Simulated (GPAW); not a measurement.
# Cl/Al(110) in an electric field

Wanted: the out-of-plane polarisability of Cl/Al(110).

Main program and level: GPAW 26.7.0; GPAW, PAW setups; slab in vacuum, relaxation, in the first sound run; inputs show where later runs differ.

### 1. The starting structure

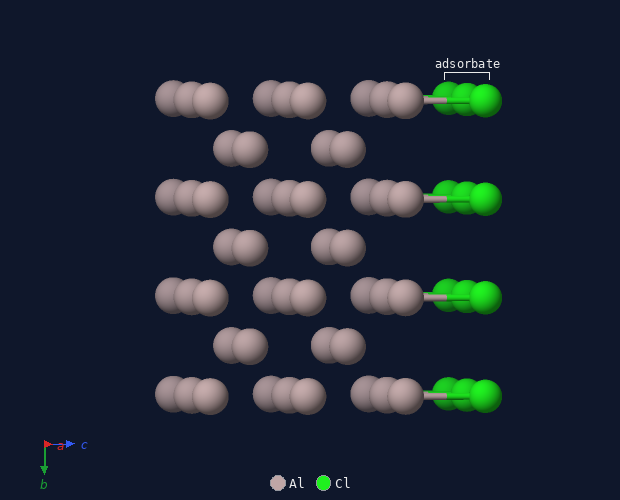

The cell as given, from the side, with the c axis across the page (aluminium light grey, chlorine green). 2×3×1 cells are drawn. Some periodic images of atoms are drawn too.

The cell holds 6 atoms: 5 Al and 1 Cl. Cell: a = 4.050 Å, b = 2.864 Å, c = 26.069 Å, α = 90.0°, β = 90.0°, γ = 90.0°. Vacuum lies along c.

### 2. Relaxation

Forces are removed first; all later runs use this geometry. The lowest 3 atoms are held at bulk positions and keep their forces.

run.py

```python
import json
import numpy as np
from ase import Atoms
from ase.constraints import FixAtoms
from ase.optimize import BFGS
from gpaw import GPAW, PW

slab = Atoms(
    ['Al', 'Al', 'Al', 'Al', 'Al', 'Cl'],
    positions=[
        [0.00000, 0.00000, 9.00000],
        [2.02500, 1.43189, 10.43189],
        [0.00000, 0.00000, 11.86378],
        [2.02500, 1.43189, 13.29567],
        [0.00000, 0.00000, 14.72756],
        [0.00000, 0.00000, 17.06906]],
    cell=[[4.05, 0.0, 0.0], [0.0, 2.86378, 0.0], [0.0, 0.0, 26.06906]],
    pbc=[True, True, False])

slab.calc = GPAW(mode=PW(400), xc='PBE', kpts={'size': (8, 11, 1), 'gamma': True},
                 occupations={'name': 'fermi-dirac', 'width': 0.1}, nbands='200%',
                 convergence={'density': 1e-05}, maxiter=200,
                 poissonsolver={'dipolelayer': 'xy'},
                 symmetry={'tolerance': 1e-3, 'extra_ids': [1, 1, 1, 0, 0, 0]}, txt='slab.txt')
result = {}
slab.set_constraint(FixAtoms([0, 1, 2]))
path = []
opt = BFGS(slab, maxstep=0.2)
opt.attach(lambda: path.append((slab.get_potential_energy(), slab.positions.tolist(), slab.get_forces().tolist())))
result['relaxed'] = bool(opt.run(fmax=0.03, steps=40))
result['path'] = path
energy = slab.get_potential_energy()
fermi = slab.calc.get_fermi_level()
v = slab.calc.get_electrostatic_potential().mean((0, 1)) - fermi
n = slab.calc.get_pseudo_density().mean((0, 1))
L = slab.cell[2, 2]
z = np.arange(len(v)) * L / len(v)
low, high = slab.positions[:, 2].min(), slab.positions[:, 2].max()
below, above = np.interp([low - 6.8, high + 6.8], z, v)
slopes = [np.interp(x, z, np.gradient(v, z)) for x in (low - 6.8, high + 6.8)]
eps = np.array([[slab.calc.get_eigenvalues(k, s) for k in range(len(slab.calc.get_ibz_k_points()))]
                for s in range(slab.calc.get_number_of_spins())]) - fermi
top, bottom = eps[eps < 0].max(), eps[eps > 0].min()
dipole = slab.get_dipole_moment()[2]
print(f'energy {energy:.4f} eV, Fermi level {fermi:.4f} eV, dipole {dipole:.5f} e A')
print(f'potential 6.8 A off the faces, from the Fermi level: lower {below:.4f} eV, upper {above:.4f} eV')
print(f'slope of the potential there: lower {slopes[0]:.5f}, upper {slopes[1]:.5f} eV/A')
print(f'nearest levels on the mesh: {top:.4f} and {bottom:.4f} eV')
print('magnetic moment', round(slab.get_magnetic_moment(), 3))
result.update(energy=energy, fermi=fermi, dipole=dipole, below=below, above=above, slopes=slopes, edges=[top, bottom],
              z=z.tolist(), v=v.tolist(), n=n.tolist(), positions=slab.positions.tolist(),
              forces=slab.get_forces(apply_constraint=False).tolist(), moments=slab.get_magnetic_moments().tolist())
json.dump(result, open('result.json', 'w'))
```

Run with:

```bash
OMP_NUM_THREADS=1 OPENBLAS_NUM_THREADS=1 python run.py
```

The log of the run:

```text
Step          Energy          fmax
BFGS:    0      -20.527208        1.413688
BFGS:    1      -20.574503        1.277968
BFGS:    2      -20.571997        2.307024
BFGS:    3      -20.674016        0.650656
BFGS:    4      -20.689662        0.323069
BFGS:    5      -20.693666        0.261098
BFGS:    6      -20.695190        0.253817
BFGS:    7      -20.705943        0.081631
BFGS:    8      -20.706105        0.079693
BFGS:    9      -20.708609        0.150698
BFGS:   10      -20.710206        0.139709
BFGS:   11      -20.711180        0.044545
BFGS:   12      -20.711259        0.009737
energy -20.6681 eV, Fermi level -1.1117 eV, dipole -0.12800 e A
potential 6.8 A off the faces, from the Fermi level: lower 4.0421 eV, upper 6.0415 eV
slope of the potential there: lower -0.00011, upper 0.00000 eV/A
nearest levels on the mesh: -0.0173 and 0.0122 eV
magnetic moment 0.0
```

The job ended after 13 min (1 thread of Arm Neoverse V2, shared host; peak memory 0.29 GiB).

Relaxation path:

```csv
step,energy less that of the first step (eV),largest force (eV/Å)
1,0.0000,1.4137
2,-0.0476,1.2780
3,-0.0511,2.3070
4,-0.1464,0.6507
5,-0.1622,0.3231
6,-0.1666,0.2611
7,-0.1680,0.2538
8,-0.1776,0.0816
9,-0.1778,0.0797
10,-0.1803,0.1507
11,-0.1818,0.1397
12,-0.1826,0.0445
13,-0.1827,0.0097
```

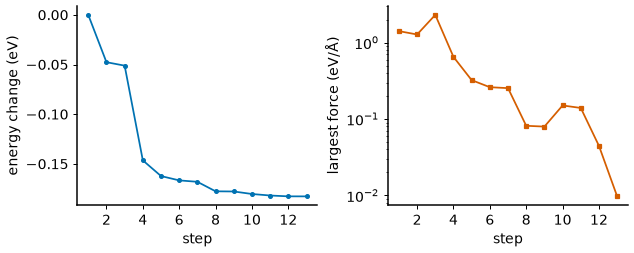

Energy and largest force along the relaxation.

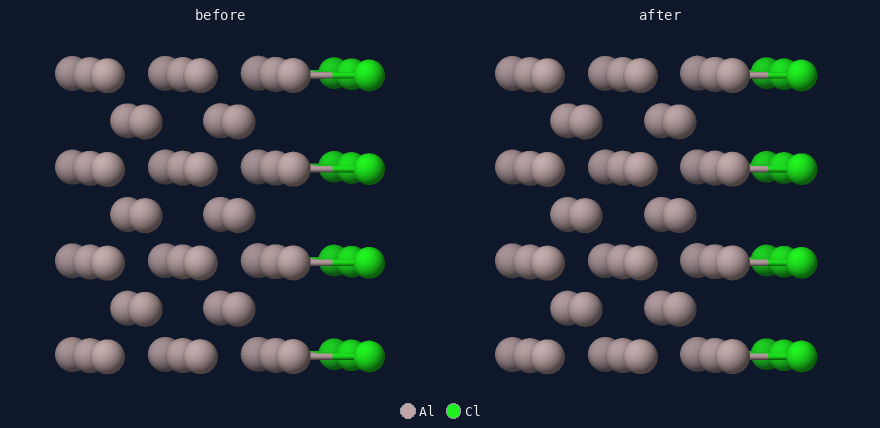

Before and after, at one scale.

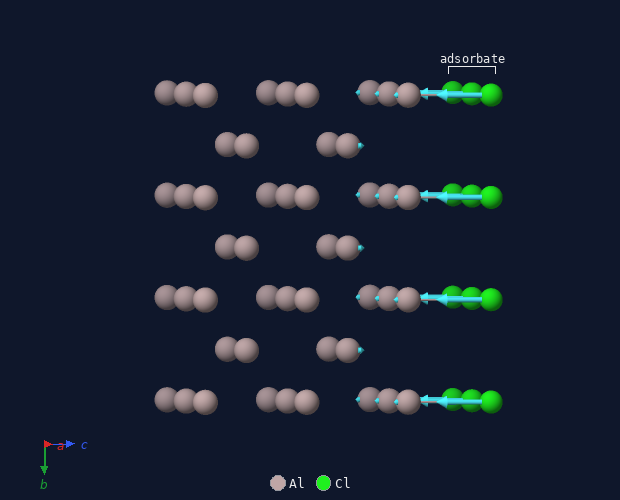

Displacements in the relaxation, exaggerated; the longest in the cell stands for 0.23 Å. 2×3×1 cells are drawn. Some periodic images of atoms are drawn too.

The atoms that moved most (Å):

```csv
atom,dx,dy,dz,length
Cl6,0.000,0.000,-0.234,0.234
Al4,0.000,0.000,0.032,0.032
Al5,0.000,0.000,-0.022,0.022
```

Final coordinates:

```cif
data_structure
_symmetry_space_group_name_H-M 'P 1'
_symmetry_Int_Tables_number 1
_cell_length_a 4.0500
_cell_length_b 2.8638
_cell_length_c 26.0691
_cell_angle_alpha 90.000
_cell_angle_beta 90.000
_cell_angle_gamma 90.000
_cell_volume 302.36
loop_
_atom_site_label
_atom_site_type_symbol
_atom_site_fract_x
_atom_site_fract_y
_atom_site_fract_z
_atom_site_occupancy
Al1 Al 0.00000 0.00000 0.34524 1
Al2 Al 0.50000 0.50000 0.40016 1
Al3 Al 0.00000 0.00000 0.45509 1
Al4 Al 0.50000 0.50000 0.51125 1
Al5 Al 0.00000 0.00000 0.56411 1
Cl6 Cl 0.00000 0.00000 0.64578 1
```

This step gave:

- dipole along the normal: -0.1280 e·Å
- levels nearest the Fermi level on the mesh: -0.01730, 0.01217 eV from the Fermi level
- upper work function: 6.042 eV
- lower work function: 4.042 eV

The electrostatic potential energy of an electron (without an applied field's), less the Fermi level, planar mean oscillates, so the rows of the table below give means over windows of 2 Å about each position, cut where the curve ends. Its maxima inside the range that stand out by 2 % of the span (Å: eV): 9.7: -4.97, 11.2: -5.01, 12.6: -4.69, 14.0: -5.35, 16.0: 2.43, 24.3: 6.04. Its minima: 9.1: -8.87, 10.4: -9.31, 11.9: -9.25, 13.3: -9.36, 14.7: -9.13, 16.8: -11.4.

Electrostatic potential energy of an electron (without an applied field's), less the Fermi level, planar mean against z; means over each step:

```csv
z (Å),"electrostatic potential energy of an electron (without an applied field's), less the Fermi level, planar mean (eV)"
0,4.23
2,4.04
4,4.04
6,4.00
8,-0.293
10,-7.14
12,-6.55
14,-7.57
16,-2.71
18,3.30
20,6.04
22,6.04
24,6.04
```

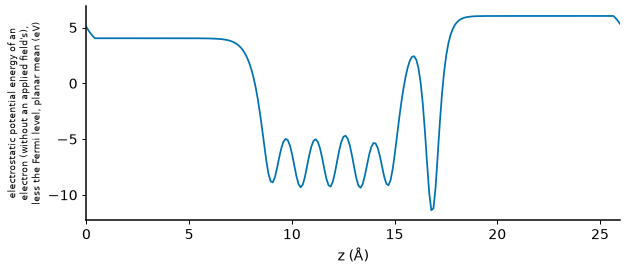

Electrostatic potential energy of an electron (without an applied field's), less the Fermi level, planar mean against z.

The pseudo valence density, planar mean oscillates, so the rows of the table below give means over windows of 2 Å about each position, cut where the curve ends. Its maxima inside the range that stand out by 2 % of the span (Å: e/Å³): 8.6: 0.123, 9.8: 0.200, 11.1: 0.200, 12.5: 0.199, 14.0: 0.214, 16.5: 0.394, 17.1: 0.400. Its minima: 9.0: 0.115, 10.4: 0.149, 11.9: 0.147, 13.3: 0.147, 14.8: 0.103, 16.9: 0.377.

The pseudo valence density, planar mean by z; means over each step:

```csv
z (Å),"pseudo valence density, planar mean (e/Å³)"
4,1.0e-5
6,0.00169
8,0.0684
10,0.174
12,0.183
14,0.166
16,0.235
18,0.120
20,1.9e-4
22,0
```

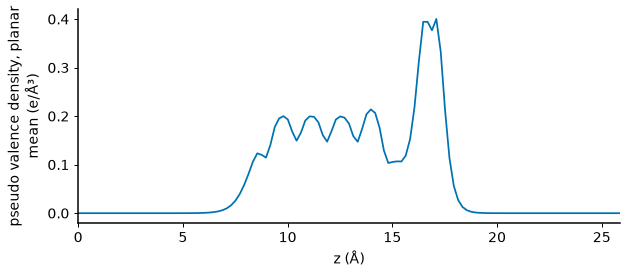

Pseudo valence density, planar mean, plotted against z.

The relaxation lowered the energy of the cell by 0.183 eV (energies extrapolated to zero smearing; the optimiser's log prints free energies). The largest force left on a free atom is 0.0097 eV/Å.

### 3. Plane waves, PBE

The work function is the vacuum plateau of the electrostatic potential less the Fermi level; a dipole layer lets the two faces have plateaus of their own.

This step: GPAW, PAW setups; slab in vacuum (GPAW 26.7.0).

Edit run.py of step 2 so:

```diff
@@ -3,4 +3,2 @@
 from ase import Atoms
-from ase.constraints import FixAtoms
-from ase.optimize import BFGS
 from gpaw import GPAW, PW
@@ -13,5 +11,5 @@
         [0.00000, 0.00000, 11.86378],
-        [2.02500, 1.43189, 13.29567],
-        [0.00000, 0.00000, 14.72756],
-        [0.00000, 0.00000, 17.06906]],
+        [2.02500, 1.43189, 13.32780],
+        [-0.00000, 0.00000, 14.70593],
+        [-0.00000, 0.00000, 16.83488]],
     cell=[[4.05, 0.0, 0.0], [0.0, 2.86378, 0.0], [0.0, 0.0, 26.06906]],
@@ -23,10 +21,4 @@
                  poissonsolver={'dipolelayer': 'xy'},
-                 symmetry={'tolerance': 1e-3, 'extra_ids': [1, 1, 1, 0, 0, 0]}, txt='slab.txt')
+                 symmetry={'tolerance': 1e-3}, txt='slab.txt')
 result = {}
-slab.set_constraint(FixAtoms([0, 1, 2]))
-path = []
-opt = BFGS(slab, maxstep=0.2)
-opt.attach(lambda: path.append((slab.get_potential_energy(), slab.positions.tolist(), slab.get_forces().tolist())))
-result['relaxed'] = bool(opt.run(fmax=0.03, steps=40))
-result['path'] = path
 energy = slab.get_potential_energy()
```

The log of the run:

```text
energy -20.6681 eV, Fermi level -1.1117 eV, dipole -0.12811 e A
potential 6.8 A off the faces, from the Fermi level: lower 4.0420 eV, upper 6.0415 eV
slope of the potential there: lower -0.00010, upper -0.00001 eV/A
nearest levels on the mesh: -0.0172 and 0.0122 eV
magnetic moment 0.0
```

Elapsed: 75 s, on 1 thread; peak memory 0.28 GiB.

Numbers from this step:

- dipole along the normal: -0.1281 e·Å
- levels nearest the Fermi level on the mesh: -0.01723, 0.01216 eV from the Fermi level
- upper work function: 6.041 eV

The electrostatic potential energy of an electron (without an applied field's), less the Fermi level, planar mean oscillates, so the rows of the table below give means over windows of 2 Å about each position, cut where the curve ends. Its maxima inside the range that stand out by 2 % of the span (Å: eV): 9.7: -4.97, 11.2: -5.01, 12.6: -4.69, 14.0: -5.35, 16.0: 2.43, 24.3: 6.04. Its minima: 9.1: -8.87, 10.4: -9.31, 11.9: -9.25, 13.3: -9.36, 14.7: -9.13, 16.8: -11.4.

Table of electrostatic potential energy of an electron (without an applied field's), less the Fermi level, planar mean by z; means over each step:

```csv
z (Å),"electrostatic potential energy of an electron (without an applied field's), less the Fermi level, planar mean (eV)"
0,4.23
2,4.04
4,4.04
6,4.00
8,-0.293
10,-7.14
12,-6.55
14,-7.57
16,-2.71
18,3.30
20,6.04
22,6.04
24,6.04
```

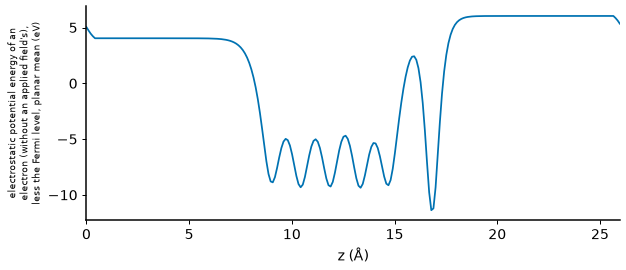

Electrostatic potential energy of an electron (without an applied field's), less the Fermi level, planar mean, plotted against z.

The pseudo valence density, planar mean oscillates, so the rows of the table below give means over windows of 2 Å about each position, cut where the curve ends. Its maxima inside the range that stand out by 2 % of the span (Å: e/Å³): 8.6: 0.123, 9.8: 0.200, 11.1: 0.200, 12.5: 0.199, 14.0: 0.214, 16.5: 0.394, 17.1: 0.400. Its minima: 9.0: 0.115, 10.4: 0.149, 11.9: 0.147, 13.3: 0.147, 14.8: 0.103, 16.9: 0.377.

The pseudo valence density, planar mean by z; means over each step:

```csv
z (Å),"pseudo valence density, planar mean (e/Å³)"
4,1.0e-5
6,0.00169
8,0.0684
10,0.174
12,0.183
14,0.166
16,0.235
18,0.120
20,1.9e-4
22,0
```

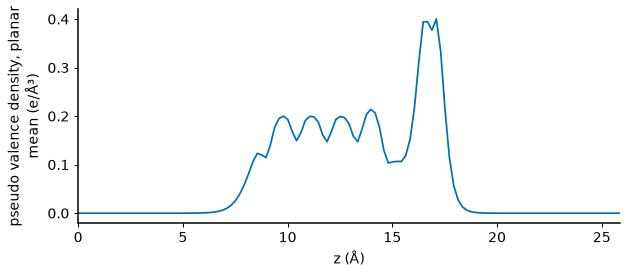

Pseudo valence density, planar mean against z.

Force by atom:

```csv
atom,x (eV/Å),y (eV/Å),z (eV/Å),size
Al1,0.000,0.000,0.272,0.272
Al2,0.000,0.000,-0.065,0.065
Al3,0.000,0.000,-0.210,0.210
Al4,0.000,0.000,0.002,0.002
Al5,0.000,0.000,-0.008,0.008
Cl6,0.000,0.000,0.009,0.009
```

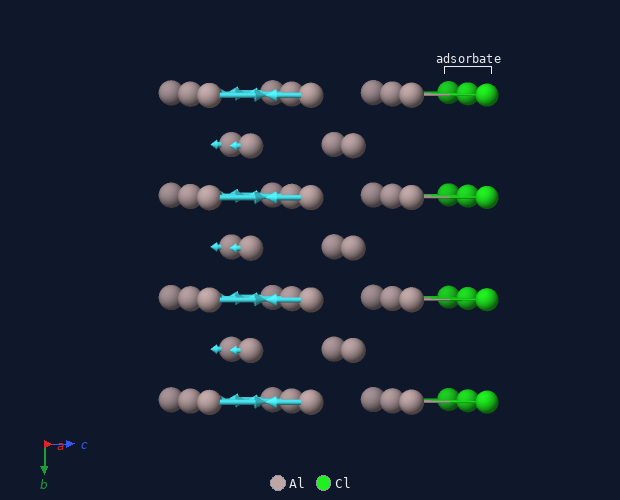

Force as arrows, the longest 0.272 eV/Å. 2×3×1 cells are drawn. Some periodic images of atoms are drawn too.

The potential is flat to 9.6e-5 eV/Å where it is read, so the vacuum is wide enough.

### 4. In a field

A uniform field along the normal polarises the slab; the atoms stay fixed, so this is the electronic response alone.

Edit run.py of step 3 so:

```diff
@@ -4,2 +4,3 @@
 from gpaw import GPAW, PW
+from gpaw.external import ConstantElectricField
 
@@ -21,2 +22,3 @@
                  poissonsolver={'dipolelayer': 'xy'},
+                 external=ConstantElectricField(-0.2, [0, 0, 1]),
                  symmetry={'tolerance': 1e-3}, txt='slab.txt')
```

The log of the run:

```text
energy -20.7067 eV, Fermi level -1.0421 eV, dipole -0.25636 e A
potential 6.8 A off the faces, from the Fermi level: lower 2.9306 eV, upper 6.9316 eV
slope of the potential there: lower -0.00016, upper -0.00005 eV/A
nearest levels on the mesh: -0.0333 and 0.0128 eV
magnetic moment 0.0
```

It took 98 s on 1 thread; peak memory 0.35 GiB.

Numbers from this step:

- dipole along the normal: -0.2564 e·Å
- levels nearest the Fermi level on the mesh: -0.03330, 0.01281 eV from the Fermi level
- potential below the slab, the applied field's own ramp left out: 2.931 eV from the Fermi level
- potential above the slab, the applied field's own ramp left out: 6.932 eV from the Fermi level

The electrostatic potential energy of an electron (without an applied field's), less the Fermi level, planar mean oscillates, so the rows of the table below give means over windows of 2 Å about each position, cut where the curve ends. Its maxima inside the range that stand out by 2 % of the span (Å: eV): 9.7: -5.64, 11.2: -5.38, 12.6: -4.77, 14.0: -5.16, 16.0: 2.99, 24.3: 6.93. Its minima: 9.1: -9.66, 10.4: -9.84, 11.9: -9.48, 13.3: -9.29, 14.7: -8.80, 16.8: -10.6.

Table of electrostatic potential energy of an electron (without an applied field's), less the Fermi level, planar mean by z; means over each step:

```csv
z (Å),"electrostatic potential energy of an electron (without an applied field's), less the Fermi level, planar mean (eV)"
0,3.30
2,2.93
4,2.93
6,2.89
8,-1.27
10,-7.75
12,-6.75
14,-7.37
16,-2.14
18,4.15
20,6.93
22,6.93
24,6.93
```

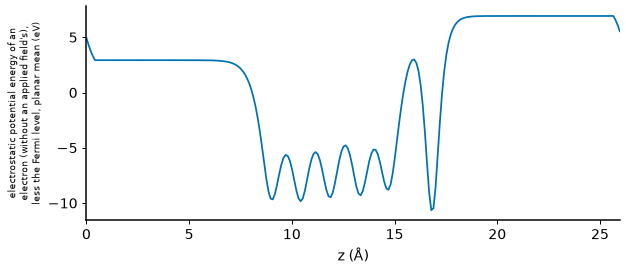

Electrostatic potential energy of an electron (without an applied field's), less the Fermi level, planar mean against z.

Force by atom:

```csv
atom,x (eV/Å),y (eV/Å),z (eV/Å),size
Al1,0.000,0.000,0.268,0.268
Al2,0.000,0.000,-0.068,0.068
Al3,0.000,0.000,-0.209,0.209
Al4,0.000,0.000,0.007,0.007
Al5,0.000,0.000,-0.027,0.027
Cl6,0.000,0.000,0.029,0.029
```

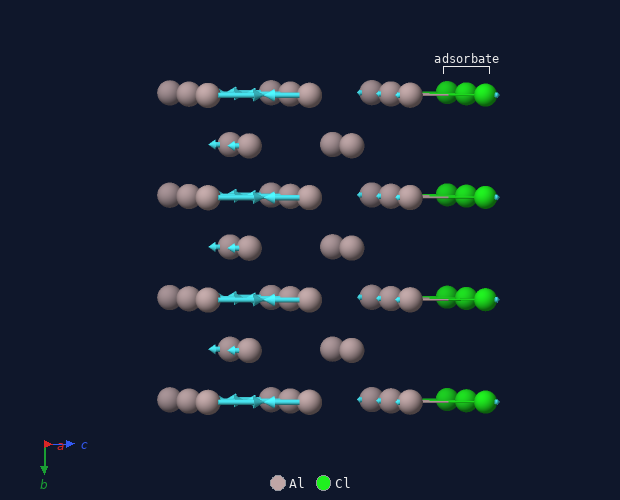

Force as arrows, the longest 0.268 eV/Å. 2×3×1 cells are drawn. Some periodic images of atoms are drawn too.

The dipole is now -0.256 e Å, against -0.13 in the run without a field.

[end of part 1 of 2]

[Logs are printed without paths, hosts, clocks, repeated set-up lines and the standing remarks that a program may print on its own settings, such as how far it seeks lower states.]

[Hosts, paths, dates, database ids (printed as entryN), source tags and the programs' standing remarks are cut or masked in the printed files.]
